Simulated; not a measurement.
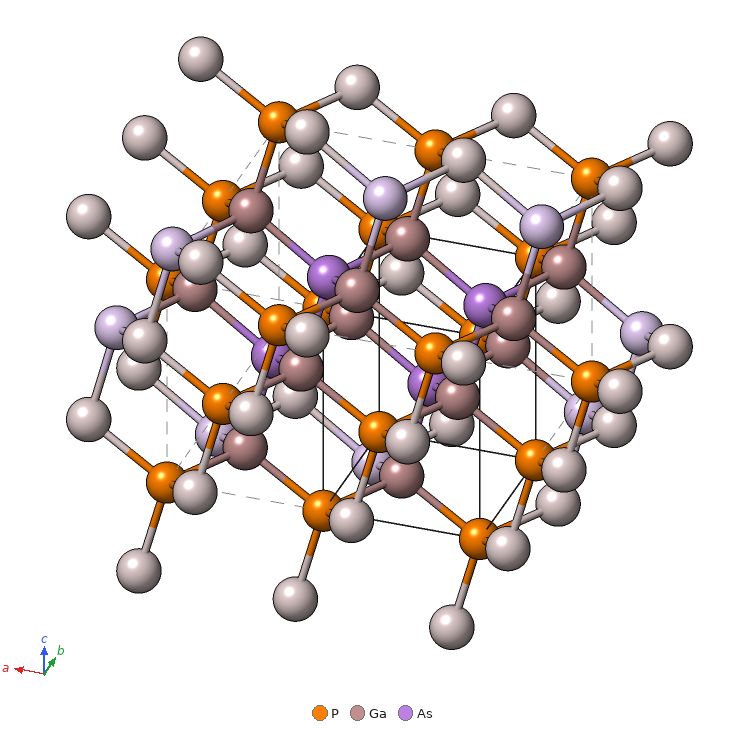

The image is a ball-and-stick drawing of a crystal, viewed from a general direction. A block of 2×2×1 cells is shown, with one conventional unit cell in solid outline. The bonded neighbours beyond the faces are included, in fainter colours.

Ga$_{2}$AsP, space group P-4m2 (No. 115), a = 3.93 Å, b = 3.93 Å, c = 5.55 Å, α = 90.00°, β = 90.00°, γ = 90.00°.

Computational set-up: unnamed code, difference of finished runs, DFT, r2SCAN, plane waves, PAW, an energy cutoff of 500 eV.

Question: Is the electronic structure metallic or gapped?

Answer: A semiconductor at this level, with a gap of 1.56 eV.

The structure comes from a structure type filled with these elements by a generator (whether the compound takes this form wasn't checked). Earlier steps of the study may have refined or changed the cell and positions. It went into a calculation with the program.
